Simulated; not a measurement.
# Current across vacuum gaps: Li(110) / 3.5 Å vacuum / Li(110) and others, part 2 of 2

Wanted: the decay constant and apparent barrier from a series of gaps about Li(110) / 3.5 Å vacuum / Li(110).

unnamed code; plane-wave DFT, PBE, PAW files; density and current solved under bias between two reservoirs (Landauer), atoms on ideal sites.

So far, I/V at the lowest positive bias, per cell (G₀): step 2 (the sweep at 3.5 Å) 0.633; step 3 (another cell, gap width 4.5 A, plane to plane) 0.336.

## (4) Gap of 5.5 Å, plane to plane

The electrodes are moved to 5.5 Å; the physical settings stay.

r

The cell differs from the one that the last finished run ended in (c 63.175 → 64.175 Å).

Contents of input.yaml:

```yaml
crystal:
  lattice:
    - [1.755, -2.481944802, 0.0]
    - [1.755, 2.481944802, 0.0]
    - [0.0, 0.0, 64.1750064354]
  atoms:
    - { symbol: Li, position: [0.0, 0.0, 0.1090767323] }
    - { symbol: Li, position: [0.5, 0.5, 0.147751365] }
    - { symbol: Li, position: [0.0, 0.0, 0.1864259977] }
    - { symbol: Li, position: [0.5, 0.5, 0.2251006304] }
    - { symbol: Li, position: [0.0, 0.0, 0.2637752631] }
    - { symbol: Li, position: [0.5, 0.5, 0.3024498958] }
    - { symbol: Li, position: [0.0, 0.0, 0.3411245285] }
    - { symbol: Li, position: [0.5, 0.5, 0.3797991612] }
    - { symbol: Li, position: [0.0, 0.0, 0.4184737939] }
    - { symbol: Li, position: [0.5, 0.5, 0.4571484266] }
    - { symbol: Li, position: [0.5, 0.5, 0.5428515734] }
    - { symbol: Li, position: [0.0, 0.0, 0.5815262061] }
    - { symbol: Li, position: [0.5, 0.5, 0.6202008388] }
    - { symbol: Li, position: [0.0, 0.0, 0.6588754715] }
    - { symbol: Li, position: [0.5, 0.5, 0.6975501042] }
    - { symbol: Li, position: [0.0, 0.0, 0.7362247369] }
    - { symbol: Li, position: [0.5, 0.5, 0.7748993696] }
    - { symbol: Li, position: [0.0, 0.0, 0.8135740023] }
    - { symbol: Li, position: [0.5, 0.5, 0.852248635] }
    - { symbol: Li, position: [0.0, 0.0, 0.8909232677] }
kpoints:
  mp_grid: { grid: [7, 7, 1] }
hamiltonian:
  xc: pbe
scf:
  occupations: { method: fermi_dirac, width: 0.1 }
  max_iter: 80
output:
  current_voltage:
    leads: [[4, 6], [14, 16]]
    bias: [0.25, 0.5, 1.0]
    kmesh: [14, 14]
    de: 0.036
    electrode_ends: [9, 10]
  write_potential: true
  write_density: true
  volumetric_format: npy
```

On the command line:

```bash
$ dft run input.yaml --threads 8 --pin off --max-ram 14336MiB --backend cpu --events-out ev --progress --plain --runs-dir out
```

Numbers of over 12 decimals in the logs are rounded to 6 here.

Log:

```text
[...]
Crystal: 20 atoms, lattice volume = 559.069 Å³
Basis set: ecut = 420 eV, 10831 PW (Γ)
Bands: 50, of which v1, the nominal top of the filled ones, is band 30 counted from 1 (29 counted from 0)
Symmetry: 8 space group operations
[...]
k-points: 16 of 49
[...]
k-point 15: bands = [... 26 lower, 0.4055, 0.4155, 0.8120, 0.8276, 1.3035, 1.3273, 1.8802, 1.9163, ... 16 higher]
--- Current–voltage curve ---
[...]
electrodes : end at 29.34 and 34.84 Å
  density    : 90 bands, filled at a thermal energy of 1.000e-1 eV; current at 300 K
[...]
+1     8.5662e-6           8.3431e-6            8.5668e-6      8.2351e-10     +0.897           8.55e-3           42.8   7
  At 0 V the conductance is 1.2717e-5 S, 1.4597e14 S/m².
[key lines of the parts left out:]
SCF converged after 7 iterations
Free energy (F): -4092.883804 eV
Fermi energy:    -0.018950 eV
```

It took 2.9 min on 8 threads of Arm Neoverse V2, shared host; peak memory 2.9 GiB; 19 min of CPU time.

This step gave:

```yaml
free_energy: -4092.8838 eV
energy_at_zero_smearing: -4092.7216 eV
fermi_energy: -0.01895 eV
conductance_at_0_v: 1.46e14 S/m²
conductance_at_0_v_per_cell: 0.1641 G₀
current_at_0p25_v: 3.15e-6 A
voltage_drop_at_0p25_v: 0.2160 V
current_at_0p5_v: 5.89e-6 A
voltage_drop_at_0p5_v: 0.4352 V
current_at_1_v: 8.57e-6 A
voltage_drop_at_1_v: 0.8974 V
i_v_at_the_lowest_positive_bias_per_cell: 0.1628 G₀
```

Cell area 8.712 Å². Table of current through one cell, I by bias:

```
bias (V)  current through one cell, I (μA)
   0.000                                 0
   0.250                              3.15
   0.500                              5.89
   1.000                              8.57
```

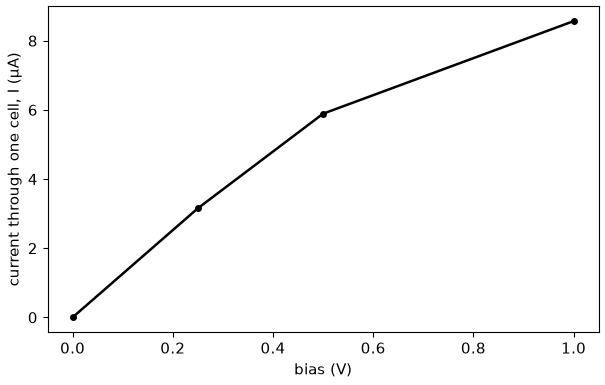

Current through one cell, I, plotted against bias.

I/V at 0.25 V is 0.1628 G0 per cell, against 0.3355 at 4.5 Å.

## (5) Gap of 6.5 Å, plane to plane

The gap changes to 6.5 Å.

p

The cell differs from the one that the last finished run ended in (c 64.175 → 65.175 Å).

input.yaml, the sections that differ from step 4:

```yaml
crystal:
  lattice:
    - [1.755, -2.481944802, 0.0]
    - [1.755, 2.481944802, 0.0]
    - [0.0, 0.0, 65.1750064354]
  atoms:
    - { symbol: Li, position: [0.0, 0.0, 0.1074031348] }
    - { symbol: Li, position: [0.5, 0.5, 0.1454843708] }
    - { symbol: Li, position: [0.0, 0.0, 0.1835656068] }
    - { symbol: Li, position: [0.5, 0.5, 0.2216468428] }
    - { symbol: Li, position: [0.0, 0.0, 0.2597280788] }
    - { symbol: Li, position: [0.5, 0.5, 0.2978093148] }
    - { symbol: Li, position: [0.0, 0.0, 0.3358905508] }
    - { symbol: Li, position: [0.5, 0.5, 0.3739717868] }
    - { symbol: Li, position: [0.0, 0.0, 0.4120530228] }
    - { symbol: Li, position: [0.5, 0.5, 0.4501342589] }
    - { symbol: Li, position: [0.5, 0.5, 0.5498657411] }
    - { symbol: Li, position: [0.0, 0.0, 0.5879469772] }
    - { symbol: Li, position: [0.5, 0.5, 0.6260282132] }
    - { symbol: Li, position: [0.0, 0.0, 0.6641094492] }
    - { symbol: Li, position: [0.5, 0.5, 0.7021906852] }
    - { symbol: Li, position: [0.0, 0.0, 0.7402719212] }
    - { symbol: Li, position: [0.5, 0.5, 0.7783531572] }
    - { symbol: Li, position: [0.0, 0.0, 0.8164343932] }
    - { symbol: Li, position: [0.5, 0.5, 0.8545156292] }
    - { symbol: Li, position: [0.0, 0.0, 0.8925968652] }
# kpoints, hamiltonian, scf, output: as in step 4
```

Log:

```text
[...]
Crystal: 20 atoms, lattice volume = 567.780 Å³
Basis set: ecut = 420 eV, 10981 PW (Γ)
Bands: 50, of which v1, the nominal top of the filled ones, is band 30 counted from 1 (29 counted from 0)
Symmetry: 8 space group operations
[...]
k-points: 16 of 49
[...]
k-point 2: bands = [... 26 lower, -1.8171, -1.8130, -1.4597, -1.4526, -1.0263, -1.0144, -0.5132, -0.4927, ... 16 higher]
  k-point 15: bands = [... 26 lower, 0.3642, 0.3672, 0.7724, 0.7773, 1.2661, 1.2741, 1.8463, 1.8592, ... 16 higher]
--- Current–voltage curve ---
[...]
electrodes : end at 29.34 and 35.84 Å
  density    : 90 bands, filled at a thermal energy of 1.000e-1 eV; current at 300 K
[...]
At 0 V the conductance is 4.4941e-6 S, 5.1588e13 S/m².
[key lines of the parts left out:]
SCF converged after 6 iterations
Free energy (F): -4092.850228 eV
Fermi energy:    -0.061546 eV
```

Elapsed: 2.8 min, on 8 threads; peak memory 2.9 GiB; 18 min of CPU time.

This step gave:

- free energy: -4092.8502 eV
- energy at zero smearing: -4092.6870 eV
- Fermi energy: -0.06155 eV
- conductance at 0 V: 5.16e13 S/m²
- conductance at 0 V per cell: 0.05800 G₀
- current at 0.25 V: 1.14e-6 A
- voltage drop at 0.25 V: 0.2362 V
- current at 0.5 V: 2.04e-6 A
- voltage drop at 0.5 V: 0.4706 V
- current at 1 V: 2.16e-6 A
- voltage drop at 1 V: 0.9509 V
- I/V at the lowest positive bias, per cell: 0.05907 G₀

Cell area 8.712 Å². Current through one cell, I against bias:

| bias (V) | current through one cell, I (μA) |
| --- | --- |
| 0.000 | 0 |
| 0.250 | 1.14 |
| 0.500 | 2.04 |
| 1.000 | 2.16 |

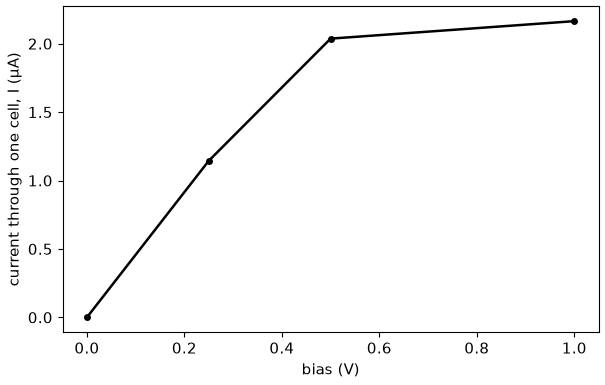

Current through one cell, I, plotted against bias.

I/V at 0.25 V is 0.05907 G0 per cell, against 0.1628 at 5.5 Å.

By hand for the two widest gaps: β = ln(0.163/0.0591) / (6.5 − 5.5) Å = 1.01 Å⁻¹, and ħ²β²/8m = 0.9525 eV Å² × β² = 0.979 eV.

## (6) Cost and result by level

Times are for 8 threads of Arm Neoverse V2, shared host. Results by setting:

```csv
no.,"gap width (A, plane to plane)","I/V at the lowest positive bias, per cell (G₀)",current at 0.25 V (A),current at 0.5 V (A),time,memory (GiB)
1,3.5,0.6335,1.23e-5,2.41e-5,2.6 min,2.9
2,4.5,0.3355,6.50e-6,1.26e-5,2.7 min,2.8
3,5.5,0.1628,3.15e-6,5.89e-6,2.9 min,2.9
4,6.5,0.05907,1.14e-6,2.04e-6,2.8 min,2.9
```

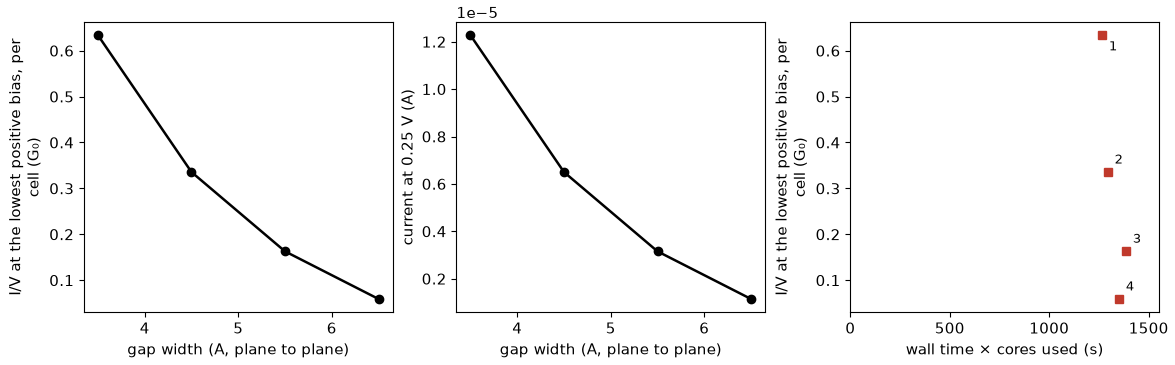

The series as plots; the last panel sets the first result against cost, with the runs numbered as in the table.

The runs together. The transmission per spin at 0 V, zone mean by energy, zero at the Fermi level:

```csv
energy (eV),3.5,4.5,5.5,6.5
-0.288,0.558,0.285,0.114,0.0289
-0.252,0.570,0.293,0.120,0.0314
-0.216,0.582,0.300,0.126,0.0342
-0.180,0.594,0.308,0.132,0.0372
-0.144,0.599,0.312,0.138,0.0405
-0.108,0.611,0.320,0.145,0.0442
-0.072,0.620,0.327,0.152,0.0483
-0.036,0.614,0.330,0.158,0.0527
0.000,0.649,0.339,0.164,0.0577
0.036,0.655,0.345,0.171,0.0630
0.072,0.658,0.348,0.176,0.0687
0.108,0.666,0.356,0.182,0.0749
0.144,0.671,0.362,0.187,0.0813
0.180,0.676,0.367,0.191,0.0875
0.216,0.676,0.369,0.194,0.0931
0.252,0.678,0.371,0.195,0.0966
0.288,0.677,0.369,0.196,0.0988
```

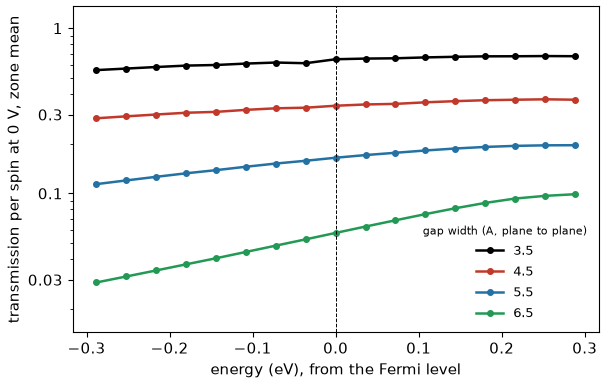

Transmission per spin at 0 V, zone mean against energy.

## (7) Results

```
I/V at 0.25 V, gap 3.5 Å                      : 0.6335 G0 per cell
I/V at 0.25 V, gap 4.5 Å                      : 0.3355 G0 per cell
I/V at 0.25 V, gap 5.5 Å                      : 0.1628 G0 per cell
I/V at 0.25 V, gap 6.5 Å                      : 0.05907 G0 per cell
decay constant β over all gaps                : 0.784 Å⁻¹
decay constant β between the two widest gaps  : 1.01 Å⁻¹
apparent barrier ħ²β²/8m from the widest gaps : 0.979 eV
```

What this shows: Between the two widest gaps the current (at 0.25 V) falls by a factor of 2.8 per ångström (β = 1.0 Å⁻¹), an apparent barrier of 0.98 eV. The gaps are counted from plane to plane of nuclei. Over all gaps β is 0.78 Å⁻¹, lower, since the current saturates towards contact (0.63 G0 per cell at 3.5 Å). An apparent barrier under the work function is expected while the two surface potentials overlap. At 1 V the share of the bias that falls between the cuts in the two leads rises from 42 % at 3.5 Å to 95.1 % at 6.5 Å. On every other k-point the current at 6.5 Å differs by up to 4.2 % (at 1 V), a sign, though no proof, that the mesh serves.

[Logs are printed without paths, hosts, clocks, repeated set-up lines and the standing remarks that a program may print on its own settings, such as how far it seeks lower states.]

[Hosts, paths, dates, database ids (printed as entryN), source tags and the programs' standing remarks are cut or masked in the printed files.]
